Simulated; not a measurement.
**Energy and gradient calculation, with input and output: HCl**

- system: HCl, SMILES Cl
- method: FCI/LANL2DZ, RHF, core potentials LANL2DZ

A bond length was changed on purpose from its optimised value. Figures and captions count atoms from 1; the log counts them from 0 in places.

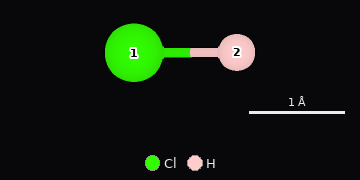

Fig. 1: The structure as given in the input (ball-and-stick view, seen on its broad side; atoms are numbered from 1 in the order of the input).

### The input
```yaml
crystal:
  periodic: [false, false, false]
  atoms:
    - {symbol: Cl, position_ang: [0.382223, -0.124958, 0.196572]}
    - {symbol: H, position_ang: [-0.546000, 0.178500, -0.280800]}
basis:
  gaussian:
    orbitals: LANL2DZ.json
correlation:
  method: fci
output: {forces: true}
```

Machine: 1 thread of AMD EPYC (Zen 3), 128 GiB of memory available, shared host.

Launched with:
```bash
dft run job.yaml --threads 1 --pin off --max-ram 2610MiB --events-out events.jsonl --progress --plain --runs-dir runs
```

### The program's output
```
Functional definition: HF
  name "HF"
  exchange = exact_x
  correlation = 0
200 factors; integrals over basis functions are off by at most 1.3e-8 eV
mean field evaluation 1: about -414.3192 eV, gradient 1.2e1 eV
mean field evaluation 2: about -414.3190 eV, gradient 1.2e1 eV
mean field evaluation 4: about -414.7604 eV, gradient 1.9e-1 eV
mean field evaluation 8: about -414.7602 eV, gradient 4.6e-5 eV
mean field -414.76024876 eV, -15.2421580073 hartree, gradient 1.6e-6 eV, S^2 0.000000; 0 other end points of the search recorded, 0 dependent functions left out
reference -414.76024876 eV, -15.2421580073 hartree; 4, 4 occupied and 6, 6 virtual orbitals, 200 factors
state -415.95462298 eV, -15.2860504505 hartree
the calculation of the forces begins
Total energy: -415.95462298 eV, -15.2860504505 hartree
Atom 0 at     0.382223    -0.124958     0.196572 Å, force    10.267110    -3.356560     5.280230 eV/Å
Atom 1 at    -0.546000     0.178500    -0.280800 Å, force   -10.267110     3.356560    -5.280230 eV/Å
Dipole moment:    -0.313718     0.102562    -0.161341 e Å
```

### Summary

| quantity | value |
| --- | --- |
| outcome | converged |
| total energy | −15.286050 hartree |
| SCF energy | −15.242158 hartree |
| correlation energy | −0.043892 hartree |
| basis functions | 10 |
| largest force | 12.023 eV/Å |
| SCF solution under orbital rotations | stable |
| wall time | 0.69 s |
| peak memory | 0.11 GiB |
